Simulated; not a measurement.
C$_{2}$H$_{11}$FSi$_{3}$: several calculations on one system

**1. Relaxation**

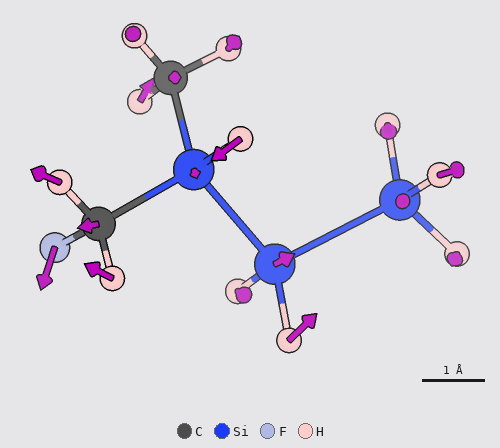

A relaxation of C₂H₁₁FSi₃. The starting structure is drawn; purple arrows show the displacements, magnified 3 times. The two geometries are superimposed by the best rigid fit.

The picture is a ball-and-stick view, seen at a tilt.

The run was meant to prepare an end point of a later path (torsion) calculation, from a guessed geometry; whether the relaxed structure still is that end point isn't judged here.

These are results of RKS PBE-D4/STO-3G, not measurements. Settings: no spin polarisation; force threshold 0.015 eV/Å; at most 40 steps.

Question: What did the optimiser do to the structure, and how much energy did it gain?

Answer: The largest move after the best rigid fit is that of the F atom, 0.29 Å. By element the largest moves are F 0.29 Å, H 0.27 Å, Si 0.15 Å, C 0.13 Å. Some distances before and after: C–F 1.282 → 1.418 Å, C–H 1.015 → 1.103 Å, C–Si 1.842 → 1.930 Å, Si–Si 2.309 → 2.253 Å. Bond angles that change, for instance: Si–Si–Si 106.6° → 113.2°, C–Si–H 110.9° → 105.9°, C–Si–Si 106.9° → 111.7°. Over 18 accepted moves (20 points after the start) the energy falls by 101.5 kJ/mol. Largest force component: 6.5 eV/Å at the start, 0.0087 eV/Å at the end. The line search rejected the trial steps at points 9, 19 of the run, counted from 0. The forces were under the threshold at step 10 (counted from 0), but the run went on from there.

Limits of the set-up: STO-3G is a minimal basis, so the numbers are rough.

**2. Relaxation**

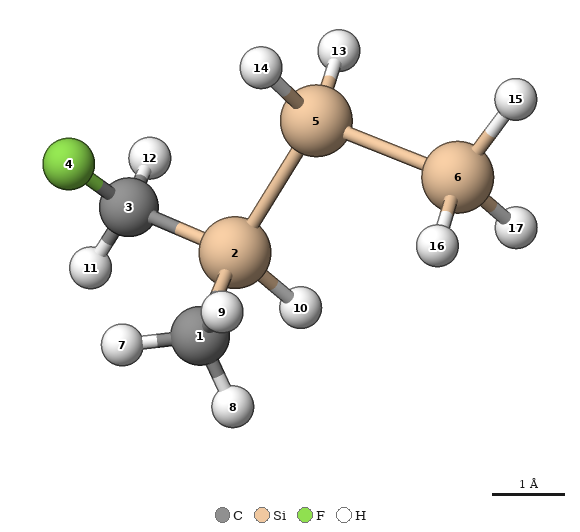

This is the input geometry for a relaxation of C$_{2}$H$_{11}$FSi$_{3}$. The picture is a ball-and-stick view, seen at a tilt.

The run was meant to prepare an end point of a later path (torsion) calculation, from a guessed geometry; whether the relaxed structure still is that end point isn't judged here.

Theory: RKS PBE-D4/STO-3G.

Input
```yaml
crystal:
  periodic: [false, false, false]
  atoms:
    - { symbol: C, position_ang: [0.0276, -2.0199, -0.1969] }
    - { symbol: Si, position_ang: [0.8259, -0.3359, -0.2985] }
    - { symbol: C, position_ang: [0.64293, 0.59613, 1.28002] }
    - { symbol: F, position_ang: [1.12795, -0.02548, 2.29059] }
    - { symbol: Si, position_ang: [3.07787, -0.49045, -0.7233] }
    - { symbol: Si, position_ang: [3.28944, -1.44337, -2.81635] }
    - { symbol: H, position_ang: [-0.4421, -2.1409, 0.7793] }
    - { symbol: H, position_ang: [-0.7768, -2.0377, -0.964] }
    - { symbol: H, position_ang: [0.6915, -2.7723, -0.3486] }
    - { symbol: H, position_ang: [0.17057, 0.40535, -1.44137] }
    - { symbol: H, position_ang: [-0.42851, 0.77196, 1.48435] }
    - { symbol: H, position_ang: [1.1079, 1.61242, 1.21485] }
    - { symbol: H, position_ang: [3.74052, 0.85431, -0.71803] }
    - { symbol: H, position_ang: [3.78869, -1.33116, 0.27661] }
    - { symbol: H, position_ang: [4.69552, -1.62315, -3.19572] }
    - { symbol: H, position_ang: [2.65461, -2.76896, -2.84384] }
    - { symbol: H, position_ang: [2.6242, -0.58318, -3.84557] }
basis:
  gaussian: { orbitals: STO-3G }
hamiltonian:
  xc: pbe
  dispersion: d4
relax:
  f_tol: 0.015
  max_steps: 40
output:
  orbitals: {}
```

Command:
```bash
dft run input.yaml --threads 1 --pin off --max-ram 2048MiB --backend cpu --events-out ev --progress --plain --runs-dir out
```

Q: What does the optimiser find from here?

A: H9 moves most after the best rigid fit: 1.11 Å. By element the largest moves are H 1.11 Å, F 0.22 Å, Si 0.15 Å, C 0.11 Å. Among the contacts that change: C3–F4 1.282 → 1.419 Å, C1–H9 1.015 → 1.104 Å, Si2–C3 1.842 → 1.930 Å, Si5–Si6 2.309 → 2.253 Å. Among the angles between lasting bonds that change: Si2–Si5–Si6 106.6° → 113.2°, C3–Si2–H10 110.9° → 105.9°, C3–Si2–Si5 106.9° → 111.7°. Among other motions, groups turn about C1–Si2 by about 60°. Over 18 accepted moves (21 points after the start) the energy falls by 1.103 eV. Largest force component: 6.7 eV/Å at the start, 0.014 eV/Å at the end. The line search rejected the trial steps at points 5, 6, 14 of the run, counted from 0. The forces were under the threshold at step 19 (counted from 0), but the run went on from there. The run took 57 s on 1 thread of Intel(R) Xeon(R) 6975P-C (Granite Rapids), with other jobs on the host, peak memory 0.16 GiB.

The structure at the end:

```xyz
17

C    -0.0224   -1.9593   -0.2593
Si    0.8401   -0.2834   -0.3309
C     0.5688    0.6473    1.3382
F     1.2426    0.0796    2.4502
Si    3.0349   -0.5064   -0.8146
Si    3.4110   -1.5306   -2.7862
H     0.4121   -2.6013    0.5254
H    -1.0972   -1.8441   -0.0393
H     0.0663   -2.4983   -1.2182
H     0.1765    0.5238   -1.3513
H    -0.5371    0.6861    1.5443
H     0.8891    1.7182    1.2058
H     3.6616    0.8094   -0.8288
H     3.6898   -1.2584    0.2478
H     4.8338   -1.7000   -3.0426
H     2.7965   -2.8497   -2.8165
H     2.8513   -0.7652   -3.8904
```

After the run, drawn alike:

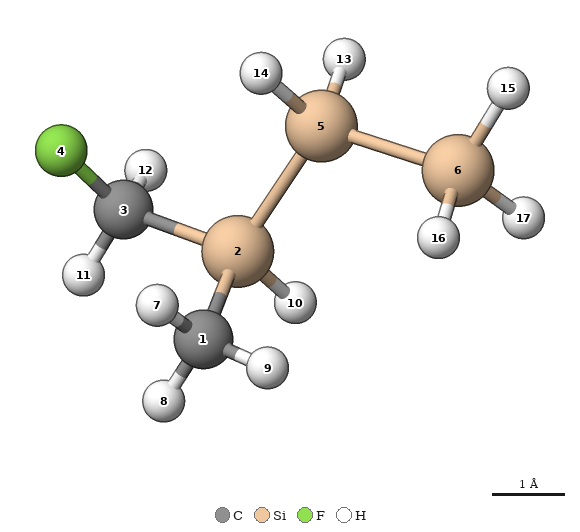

Limits of the set-up: STO-3G is a minimal basis, so the numbers are rough.

**3. Path**

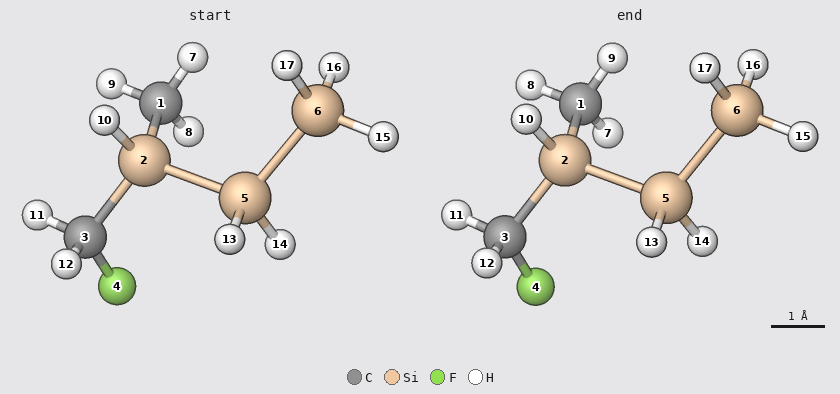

The two relaxed end points of a path for C₂H₁₁FSi₃. A ball-and-stick model, seen at a tilt.

These are results of RKS PBE-D4/STO-3G, not measurements.

Run with 9 movable images; climbing image; force threshold 0.05 eV/Å; iteration limit 50.

Start:
```xyz
17

C     0.0730   -1.9882   -0.1317
Si    0.8463   -0.2757   -0.2984
C     1.5796   -0.0781   -2.0726
F     0.6140   -0.0048   -3.1091
Si   -0.6460    1.3528    0.1735
Si   -1.5911    1.1282    2.2066
H    -0.3215   -2.1545    0.8852
H    -0.7626   -2.1216   -0.8390
H     0.8129   -2.7802   -0.3364
H     1.9832   -0.2013    0.6156
H     2.2757   -0.9414   -2.2633
H     2.2275    0.8418   -2.0915
H     0.0131    2.6501    0.0889
H    -1.6914    1.3600   -0.8417
H    -2.5881    2.1596    2.4535
H    -2.2500   -0.1632    2.3374
H    -0.5937    1.2159    3.2632
```

End:
```xyz
17

C     0.0477   -2.0030   -0.1899
Si    0.8208   -0.2876   -0.3213
C     1.5481   -0.0478   -2.0930
F     0.5786    0.0479   -3.1243
Si   -0.6693    1.3294    0.1947
Si   -1.5048    1.1362    2.2785
H    -0.7986   -2.1166   -0.8882
H     0.7837   -2.7899   -0.4265
H    -0.3318   -2.1960    0.8283
H     1.9611   -0.2342    0.5898
H     2.2455   -0.9053   -2.3065
H     2.1943    0.8738   -2.0919
H    -0.0351    2.6335    0.0496
H    -1.7655    1.3001   -0.7648
H    -2.4957    2.1648    2.5592
H    -2.1448   -0.1573    2.4681
H    -0.4533    1.2513    3.2783
```

> Predict the minimum-energy path and its barrier.

The barrier is about 4.93 kJ/mol in both directions, with image 5 at the top; the ends have the same energy. The motion is a rotation about the C1–Si2 bond by about 120°. No bond forms or breaks between the ends. The band converged in 10 iterations, with a climbing image at the top. At the top, the vibrational analysis gives one imaginary mode (142i cm⁻¹), as a transition state must have.

Energies of the converged images:

| image | path (Å) | E (kJ/mol) |
| --- | --- | --- |
| 0 | 0.00 | 0.00 |
| 1 | 0.37 | 0.39 |
| 2 | 0.74 | 1.56 |
| 3 | 1.11 | 3.10 |
| 4 | 1.49 | 4.41 |
| 5 | 1.86 | 4.93 |
| 6 | 2.26 | 4.37 |
| 7 | 2.66 | 2.94 |
| 8 | 3.05 | 1.38 |
| 9 | 3.45 | 0.37 |
| 10 | 3.86 | 0.03 |

The geometry at the top of the path:

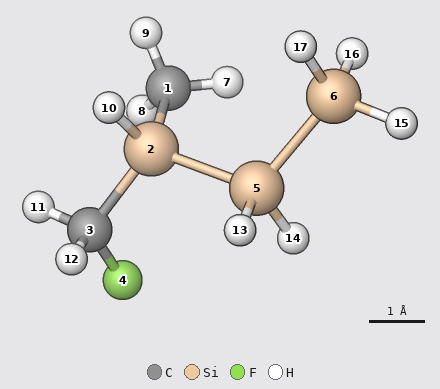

Limits of the set-up: STO-3G is a minimal basis, so the numbers are rough.
